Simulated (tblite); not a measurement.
# Geometry relaxation, with input and output: C7H11N3

System: C7H11N3.
Method: GFN2-xTB geometry optimisation, gas phase (tblite 0.8.0).

It belongs to a series of runs on one base structure; here: SCH3 replaced by tBu.

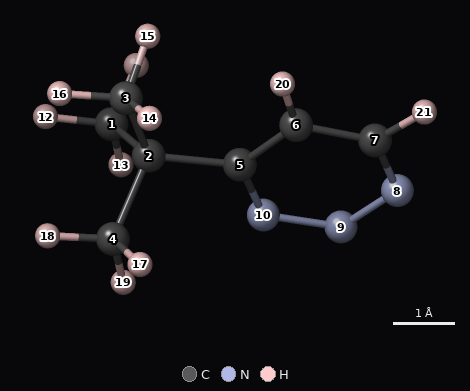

Figure 1. The starting structure (ball-and-stick view, seen at a tilt; atoms are numbered from 1 in the order of the input).

### Summary

| quantity | value |
| --- | --- |
| outcome | converged |
| total energy | −797.5853 eV |
| hardware | 1 CPU thread, shared host |
| peak memory | 0.18 GiB |

### Input
```
{"job": {"kind": "relax", "xc": "GFN2-xTB", "basis": "xTB"}, "charge": 0, "multiplicity": 1}
C     -1.273500     0.696000    -1.332600
C     -0.755600    -0.051600    -0.106300
C     -1.322900     0.620800     1.163200
C     -1.270100    -1.500500    -0.138800
C      0.775700    -0.075700    -0.138200
C      1.573600     0.461700     0.828600
C      2.926100     0.355100     0.610400
N      3.459400    -0.231400    -0.467600
N      2.648500    -0.729900    -1.363100
N      1.329600    -0.662300    -1.225700
H     -0.913500     1.728500    -1.356300
H     -2.381300     0.735000    -1.329200
H     -0.979700     0.220000    -2.257900
H     -1.009700     0.115200     2.074700
H     -1.026200     1.682600     1.231300
H     -2.431200     0.611000     1.156900
H     -0.887300    -2.080500     0.724900
H     -2.365600    -1.544000    -0.091500
H     -0.962100    -2.027800    -1.037400
H      1.211200     0.946800     1.728100
H      3.645600     0.747900     1.326200
```

The first line tells a small driver script what to run in tblite; the rest is the geometry in Å.

Run as:
```bash
OMP_NUM_THREADS=1 python <driver script> task.json out
```

### The program's output
```
step      E/eV     max force
  0    -797.40496    2.124
  1    -797.52003    0.962
  2    -797.53765    0.418
  3    -797.54803    0.282
  4    -797.56031    0.354
  5    -797.56566    0.211
  6    -797.56972    0.197
  7    -797.57294    0.195
  8    -797.57549    0.115
  9    -797.57687    0.082
 10    -797.57765    0.073
 11    -797.57826    0.069
 12    -797.57890    0.070
 13    -797.57961    0.059
 14    -797.58038    0.059
 15    -797.58120    0.066
 16    -797.58198    0.060
 17    -797.58254    0.048
 18    -797.58285    0.039
 19    -797.58303    0.029
 20    -797.58318    0.030
 21    -797.58333    0.029
 22    -797.58347    0.024
 23    -797.58359    0.024
 24    -797.58370    0.024
 25    -797.58381    0.027
 26    -797.58396    0.028
 27    -797.58411    0.031
 28    -797.58430    0.031
 29    -797.58452    0.036
 30    -797.58480    0.046
 31    -797.58505    0.042
 32    -797.58520    0.020
 33    -797.58526    0.012
 34    -797.58529    0.010
 35    -797.58531    0.011
 36    -797.58533    0.010
```

### Trajectory as extended XYZ (Å, eV, eV/Å), 10 of the 37 frames kept, from step=0 to step=36
```
21
Properties=species:S:1:pos:R:3:forces:R:3 step=0 energy=-797.40496
C    -1.2735    0.6960   -1.3326   -0.6510   0.4110  -0.1890
C    -0.7556   -0.0516   -0.1063   -0.1630  -0.1910   0.3510
C    -1.3229    0.6208    1.1632   -0.2080   0.4820  -0.0480
C    -1.2701   -1.5005   -0.1388   -0.0190  -0.5600   0.4370
C     0.7757   -0.0757   -0.1382   -1.1370  -0.7720  -1.6190
C     1.5736    0.4617    0.8286    0.3420   0.5090   0.9860
C     2.9261    0.3551    0.6104    1.2660  -0.1190  -0.1730
N     3.4594   -0.2314   -0.4676   -1.2940  -0.1510  -0.2490
N     2.6485   -0.7299   -1.3631   -1.3310   0.5430   0.9800
N     1.3296   -0.6623   -1.2257    1.4990   0.2710   0.5360
H    -0.9135    1.7285   -1.3563    0.0070  -0.1500   0.0840
H    -2.3813    0.7350   -1.3292    0.5830  -0.0650   0.1360
H    -0.9797    0.2200   -2.2579    0.2170  -0.1770  -0.0550
H    -1.0097    0.1152    2.0747    0.0770  -0.0480  -0.0860
H    -1.0262    1.6826    1.2313   -0.0360  -0.4640  -0.0870
H    -2.4312    0.6110    1.1569    0.6400  -0.1100  -0.1820
H    -0.8873   -2.0805    0.7249   -0.1380   0.3820  -0.3850
H    -2.3656   -1.5440   -0.0915    0.3070   0.2140  -0.0120
H    -0.9621   -2.0278   -1.0374    0.1320   0.1600  -0.0670
H     1.2112    0.9468    1.7281   -0.0410  -0.1040  -0.2050
H     3.6456    0.7479    1.3262   -0.0520  -0.0640  -0.1520
21
Properties=species:S:1:pos:R:3:forces:R:3 step=4 energy=-797.56031
C    -1.2833    0.6990   -1.3392    0.0290  -0.0320   0.0620
C    -0.7725   -0.0602   -0.1032    0.2080   0.0810   0.0300
C    -1.3164    0.6242    1.1595    0.0230  -0.0210  -0.0780
C    -1.2705   -1.5138   -0.1341    0.0580   0.1010  -0.0090
C     0.7497   -0.0754   -0.1495   -0.1360  -0.1010  -0.1170
C     1.5772    0.4614    0.8301   -0.0520   0.1780   0.3020
C     2.9425    0.3563    0.6171    0.0450  -0.0080  -0.0190
N     3.4279   -0.2312   -0.4669   -0.1710  -0.0250  -0.0460
N     2.6047   -0.7163   -1.3388   -0.1110  -0.0100  -0.0070
N     1.3255   -0.6560   -1.2119   -0.0630   0.0520   0.0650
H    -0.9116    1.7230   -1.3484    0.0200  -0.0410   0.0370
H    -2.3690    0.7324   -1.3200   -0.0380  -0.0150  -0.0160
H    -0.9647    0.2097   -2.2543    0.0680  -0.0490   0.0170
H    -1.0029    0.1140    2.0651    0.1040  -0.0760   0.0310
H    -1.0202    1.6681    1.2230    0.1050   0.0210  -0.0680
H    -2.4017    0.6023    1.1397   -0.0850  -0.0370  -0.0620
H    -0.8874   -2.0674    0.7195    0.0340  -0.0060   0.0390
H    -2.3546   -1.5299   -0.0911   -0.0790   0.0080  -0.0180
H    -0.9496   -2.0142   -1.0412    0.0780   0.0250  -0.0600
H     1.2044    0.9431    1.7206   -0.0470  -0.0160  -0.0300
H     3.6636    0.7479    1.3235    0.0110  -0.0310  -0.0520
21
Properties=species:S:1:pos:R:3:forces:R:3 step=8 energy=-797.57549
C    -1.2796    0.6936   -1.3361    0.0190   0.0090  -0.0050
C    -0.7650   -0.0563   -0.0999   -0.1080  -0.0340   0.0220
C    -1.3104    0.6219    1.1562   -0.0170   0.0190   0.0470
C    -1.2646   -1.5076   -0.1361    0.0010  -0.0330   0.0050
C     0.7432   -0.0717   -0.1404    0.0460   0.0610   0.0820
C     1.5715    0.4706    0.8451   -0.0420  -0.0360  -0.0530
C     2.9348    0.3580    0.6207   -0.0490  -0.0170  -0.0450
N     3.4007   -0.2339   -0.4709    0.0280  -0.0110  -0.0040
N     2.5772   -0.7168   -1.3394    0.0300  -0.0180  -0.0480
N     1.3008   -0.6510   -1.2056   -0.0140  -0.0050  -0.0040
H    -0.9072    1.7159   -1.3401    0.0120   0.0190  -0.0170
H    -2.3677    0.7271   -1.3196    0.0530  -0.0380  -0.0330
H    -0.9491    0.1996   -2.2460    0.0090   0.0010   0.0310
H    -0.9863    0.1054    2.0592   -0.0150   0.0240  -0.0360
H    -1.0016    1.6645    1.2090   -0.0050  -0.0150   0.0080
H    -2.3983    0.5936    1.1237    0.0370   0.0250   0.0470
H    -0.8828   -2.0620    0.7207   -0.0070   0.0040  -0.0360
H    -2.3534   -1.5225   -0.0955    0.0830  -0.0110  -0.0430
H    -0.9335   -2.0014   -1.0466    0.0080   0.0300   0.0390
H     1.1883    0.9475    1.7279   -0.0330   0.0550   0.0960
H     3.6741    0.7423    1.3132   -0.0380  -0.0300  -0.0520
21
Properties=species:S:1:pos:R:3:forces:R:3 step=12 energy=-797.57890
C    -1.2752    0.6935   -1.3347    0.0000   0.0000  -0.0110
C    -0.7695   -0.0566   -0.0964    0.0420   0.0270  -0.0020
C    -1.3111    0.6234    1.1587   -0.0030   0.0040  -0.0010
C    -1.2612   -1.5078   -0.1361    0.0080   0.0050  -0.0070
C     0.7401   -0.0678   -0.1344   -0.0220  -0.0240  -0.0250
C     1.5653    0.4733    0.8503    0.0090   0.0150   0.0150
C     2.9270    0.3556    0.6150    0.0180   0.0020   0.0160
N     3.3959   -0.2369   -0.4745   -0.0420   0.0000  -0.0080
N     2.5712   -0.7185   -1.3440   -0.0380   0.0100   0.0230
N     1.2958   -0.6486   -1.2023   -0.0190   0.0070   0.0010
H    -0.9043    1.7169   -1.3408    0.0000  -0.0040  -0.0030
H    -2.3617    0.7205   -1.3260   -0.0140  -0.0010  -0.0240
H    -0.9419    0.1966   -2.2406    0.0440  -0.0080  -0.0080
H    -0.9840    0.1057    2.0570   -0.0020   0.0000   0.0410
H    -0.9981    1.6638    1.2080   -0.0060   0.0210   0.0190
H    -2.3969    0.5971    1.1299   -0.0350   0.0280   0.0440
H    -0.8814   -2.0629    0.7187    0.0080  -0.0210   0.0180
H    -2.3467   -1.5245   -0.1038   -0.0400  -0.0280  -0.0180
H    -0.9260   -1.9959   -1.0454    0.0430  -0.0120  -0.0270
H     1.1836    0.9536    1.7380    0.0470  -0.0230  -0.0470
H     3.6701    0.7364    1.3029    0.0000   0.0020   0.0030
21
Properties=species:S:1:pos:R:3:forces:R:3 step=16 energy=-797.58198
C    -1.2695    0.6927   -1.3374   -0.0140  -0.0190   0.0050
C    -0.7740   -0.0533   -0.0917   -0.0520  -0.0140   0.0260
C    -1.3137    0.6273    1.1652   -0.0250   0.0130   0.0370
C    -1.2564   -1.5100   -0.1386   -0.0160   0.0030  -0.0060
C     0.7316   -0.0650   -0.1293    0.0320   0.0140   0.0220
C     1.5616    0.4750    0.8517    0.0200  -0.0200  -0.0270
C     2.9209    0.3527    0.6116    0.0340   0.0060  -0.0040
N     3.3834   -0.2401   -0.4795    0.0140  -0.0150  -0.0180
N     2.5543   -0.7185   -1.3454    0.0090  -0.0160  -0.0400
N     1.2809   -0.6451   -1.1993   -0.0160  -0.0210  -0.0300
H    -0.9013    1.7176   -1.3434   -0.0210  -0.0220   0.0050
H    -2.3565    0.7119   -1.3421   -0.0040   0.0160  -0.0290
H    -0.9194    0.1916   -2.2357    0.0170   0.0150   0.0090
H    -0.9842    0.1091    2.0641    0.0030   0.0140  -0.0050
H    -0.9976    1.6676    1.2142    0.0070  -0.0050   0.0100
H    -2.4009    0.6106    1.1518   -0.0070  -0.0110  -0.0210
H    -0.8791   -2.0681    0.7181   -0.0290   0.0330  -0.0330
H    -2.3440   -1.5360   -0.1202    0.0300  -0.0260  -0.0070
H    -0.9045   -1.9908   -1.0482    0.0070   0.0160   0.0340
H     1.1914    0.9562    1.7399   -0.0200   0.0180   0.0310
H     3.6679    0.7315    1.2939    0.0300   0.0210   0.0430
21
Properties=species:S:1:pos:R:3:forces:R:3 step=20 energy=-797.58318
C    -1.2695    0.6906   -1.3371   -0.0040   0.0090   0.0030
C    -0.7786   -0.0524   -0.0876    0.0210   0.0090  -0.0050
C    -1.3172    0.6296    1.1700    0.0030  -0.0050  -0.0120
C    -1.2563   -1.5093   -0.1398   -0.0010   0.0020   0.0080
C     0.7301   -0.0642   -0.1272   -0.0010  -0.0030   0.0000
C     1.5637    0.4748    0.8514    0.0050   0.0060   0.0060
C     2.9238    0.3519    0.6093    0.0010  -0.0050  -0.0030
N     3.3813   -0.2428   -0.4838    0.0030   0.0040  -0.0010
N     2.5490   -0.7196   -1.3490    0.0020   0.0060   0.0140
N     1.2756   -0.6454   -1.1999    0.0120   0.0090   0.0160
H    -0.9034    1.7155   -1.3431   -0.0090   0.0110   0.0160
H    -2.3561    0.7109   -1.3525   -0.0090  -0.0070  -0.0150
H    -0.9093    0.1916   -2.2326    0.0040  -0.0020   0.0110
H    -0.9846    0.1120    2.0675   -0.0090   0.0000   0.0070
H    -0.9974    1.6688    1.2183   -0.0070   0.0000   0.0020
H    -2.4043    0.6139    1.1569   -0.0030  -0.0100  -0.0150
H    -0.8818   -2.0668    0.7162   -0.0040  -0.0010   0.0280
H    -2.3422   -1.5441   -0.1273   -0.0200  -0.0040  -0.0110
H    -0.8955   -1.9874   -1.0460    0.0100   0.0070  -0.0040
H     1.1934    0.9576    1.7411    0.0090  -0.0100  -0.0200
H     3.6703    0.7317    1.2949   -0.0030  -0.0150  -0.0260
21
Properties=species:S:1:pos:R:3:forces:R:3 step=24 energy=-797.58370
C    -1.2701    0.6911   -1.3361    0.0060   0.0010  -0.0010
C    -0.7794   -0.0511   -0.0857   -0.0090  -0.0060   0.0020
C    -1.3188    0.6301    1.1711   -0.0040   0.0030   0.0070
C    -1.2566   -1.5088   -0.1386    0.0040  -0.0020   0.0000
C     0.7294   -0.0634   -0.1251    0.0040  -0.0010  -0.0090
C     1.5658    0.4748    0.8512   -0.0080  -0.0040  -0.0060
C     2.9251    0.3503    0.6067   -0.0030   0.0030   0.0050
N     3.3817   -0.2438   -0.4866   -0.0060   0.0000   0.0000
N     2.5471   -0.7196   -1.3496    0.0040  -0.0070  -0.0130
N     1.2743   -0.6445   -1.1977   -0.0050  -0.0130  -0.0200
H    -0.9074    1.7172   -1.3389   -0.0090   0.0100   0.0060
H    -2.3570    0.7081   -1.3616    0.0080  -0.0150   0.0130
H    -0.9024    0.1916   -2.2280    0.0070   0.0100  -0.0070
H    -0.9873    0.1138    2.0701   -0.0110  -0.0070  -0.0010
H    -0.9990    1.6691    1.2210   -0.0120   0.0060  -0.0040
H    -2.4059    0.6129    1.1551    0.0000  -0.0020  -0.0060
H    -0.8855   -2.0648    0.7207   -0.0130   0.0060   0.0020
H    -2.3434   -1.5490   -0.1342    0.0160   0.0160  -0.0040
H    -0.8880   -1.9832   -1.0440    0.0050  -0.0100   0.0130
H     1.1955    0.9575    1.7397    0.0080   0.0100   0.0180
H     3.6729    0.7286    1.2901    0.0170   0.0020   0.0040
21
Properties=species:S:1:pos:R:3:forces:R:3 step=28 energy=-797.58430
C    -1.2693    0.6926   -1.3347    0.0030  -0.0090   0.0070
C    -0.7794   -0.0503   -0.0839    0.0180   0.0060  -0.0040
C    -1.3216    0.6306    1.1725   -0.0030  -0.0070  -0.0190
C    -1.2558   -1.5080   -0.1366    0.0050   0.0110  -0.0040
C     0.7303   -0.0638   -0.1265   -0.0060   0.0050   0.0150
C     1.5670    0.4746    0.8502    0.0140   0.0040   0.0080
C     2.9264    0.3492    0.6050    0.0120  -0.0040  -0.0170
N     3.3807   -0.2444   -0.4897    0.0090  -0.0100  -0.0120
N     2.5466   -0.7212   -1.3527   -0.0160   0.0050   0.0060
N     1.2736   -0.6467   -1.2000   -0.0040   0.0150   0.0260
H    -0.9158    1.7226   -1.3313   -0.0090  -0.0170  -0.0040
H    -2.3561    0.6997   -1.3665    0.0070  -0.0090   0.0160
H    -0.8931    0.1962   -2.2252    0.0090   0.0290  -0.0060
H    -0.9947    0.1132    2.0728   -0.0010   0.0080  -0.0090
H    -1.0057    1.6711    1.2228   -0.0040  -0.0120   0.0050
H    -2.4085    0.6101    1.1497   -0.0060   0.0050   0.0060
H    -0.8941   -2.0610    0.7284   -0.0040   0.0020  -0.0030
H    -2.3421   -1.5480   -0.1430   -0.0030   0.0140  -0.0040
H    -0.8784   -1.9832   -1.0377    0.0070  -0.0240   0.0110
H     1.2012    0.9588    1.7410   -0.0070  -0.0110  -0.0200
H     3.6799    0.7249    1.2848   -0.0230   0.0000   0.0010
21
Properties=species:S:1:pos:R:3:forces:R:3 step=32 energy=-797.58520
C    -1.2664    0.6928   -1.3315   -0.0050   0.0090  -0.0120
C    -0.7770   -0.0482   -0.0809   -0.0070  -0.0060   0.0010
C    -1.3279    0.6304    1.1721   -0.0060   0.0050   0.0100
C    -1.2531   -1.5053   -0.1346   -0.0060  -0.0190   0.0030
C     0.7311   -0.0621   -0.1233    0.0130   0.0040   0.0130
C     1.5726    0.4747    0.8492    0.0110   0.0000  -0.0050
C     2.9308    0.3459    0.5977    0.0010  -0.0040   0.0040
N     3.3801   -0.2484   -0.4986   -0.0020   0.0020   0.0000
N     2.5407   -0.7233   -1.3576    0.0010  -0.0040   0.0010
N     1.2692   -0.6469   -1.1982   -0.0010   0.0070  -0.0010
H    -0.9319    1.7281   -1.3196    0.0050   0.0160   0.0060
H    -2.3524    0.6816   -1.3709   -0.0120  -0.0090  -0.0020
H    -0.8732    0.2117   -2.2225    0.0010   0.0000  -0.0130
H    -1.0069    0.1143    2.0747    0.0150  -0.0020  -0.0010
H    -1.0172    1.6718    1.2271    0.0160   0.0020  -0.0030
H    -2.4146    0.6076    1.1434   -0.0080  -0.0010  -0.0020
H    -0.9098   -2.0538    0.7403    0.0040   0.0000   0.0140
H    -2.3390   -1.5423   -0.1605   -0.0080   0.0030  -0.0100
H    -0.8589   -1.9898   -1.0235   -0.0020  -0.0070  -0.0050
H     1.2088    0.9592    1.7401   -0.0030   0.0000   0.0000
H     3.6860    0.7190    1.2766   -0.0070   0.0040   0.0020
21
Properties=species:S:1:pos:R:3:forces:R:3 step=36 energy=-797.58533
C    -1.2667    0.6935   -1.3322   -0.0010  -0.0020   0.0030
C    -0.7773   -0.0486   -0.0813    0.0030   0.0020  -0.0030
C    -1.3283    0.6304    1.1722    0.0060  -0.0030  -0.0060
C    -1.2535   -1.5065   -0.1343    0.0000   0.0060  -0.0010
C     0.7315   -0.0619   -0.1228   -0.0040  -0.0020  -0.0050
C     1.5734    0.4748    0.8493   -0.0040  -0.0010   0.0030
C     2.9315    0.3456    0.5978   -0.0030   0.0030   0.0020
N     3.3806   -0.2487   -0.4986   -0.0010  -0.0010   0.0050
N     2.5409   -0.7235   -1.3575    0.0000   0.0030   0.0030
N     1.2694   -0.6462   -1.1981    0.0010   0.0010   0.0000
H    -0.9324    1.7295   -1.3185   -0.0070  -0.0060   0.0030
H    -2.3532    0.6801   -1.3706    0.0030   0.0010  -0.0060
H    -0.8733    0.2133   -2.2240   -0.0030   0.0070   0.0020
H    -1.0055    0.1140    2.0742    0.0030   0.0010  -0.0030
H    -1.0159    1.6715    1.2266    0.0040  -0.0040  -0.0030
H    -2.4153    0.6073    1.1429    0.0060   0.0030   0.0060
H    -0.9102   -2.0535    0.7421   -0.0070   0.0020  -0.0020
H    -2.3397   -1.5415   -0.1618    0.0000  -0.0060  -0.0020
H    -0.8594   -1.9916   -1.0230   -0.0010  -0.0040   0.0060
H     1.2088    0.9591    1.7401    0.0030  -0.0010   0.0000
H     3.6857    0.7197    1.2772    0.0000   0.0010  -0.0010
```

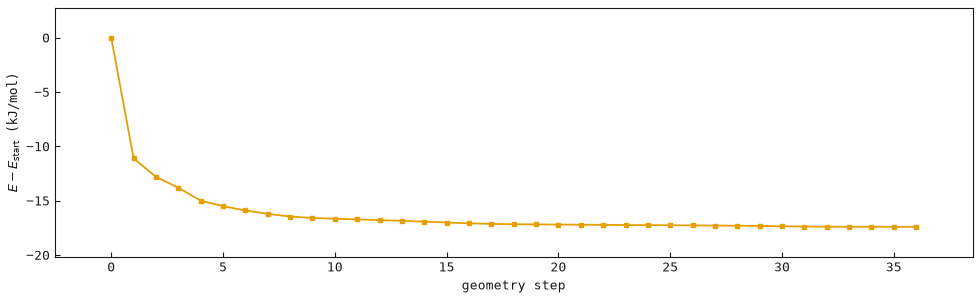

Figure 2. Progress of the relaxation, step by step (steps are counted from 0).

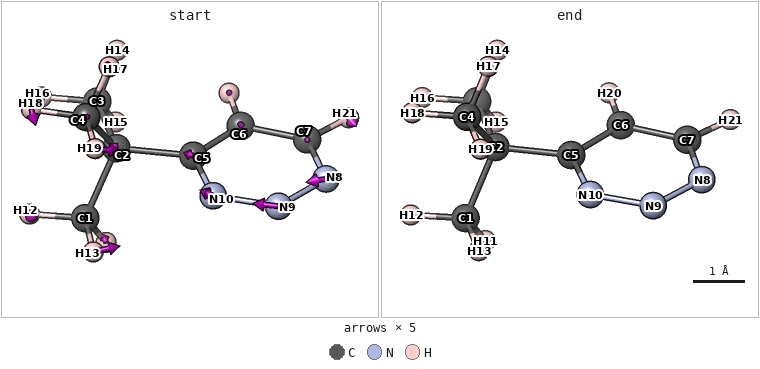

Figure 3. Before (left) and after (right) the relaxation, at one scale (ball-and-stick view, seen at a tilt). The pink arrows give the displacements, magnified 5 times. The largest moves after the best rigid fit, 0.11 Å, are those of N9, H13 and H19. Largest moves by element: H 0.11 Å, N 0.11 Å, C 0.05 Å. Among the contacts that change: N9–N10 1.328 → 1.284 Å, C5–C6 1.364 → 1.393 Å, C2–C5 1.532 → 1.509 Å, C1–H12 1.108 → 1.087 Å. Among the angles that change: C6–C7–N8 123.7° → 121.6°, C3–C2–C4 107.7° → 109.8°. The energy falls by 17.4 kJ/mol in 36 geometry steps. The largest force component goes from 1.6 to 0.007 eV/Å. (Atoms are counted from 1 in the order of the input.)

The GFN2-xTB geometry optimisation behind this (21 atoms in its input) took 0.16 s (wall time) on one thread of AMD EPYC 9R45. The machine was shared, so the time is rough.
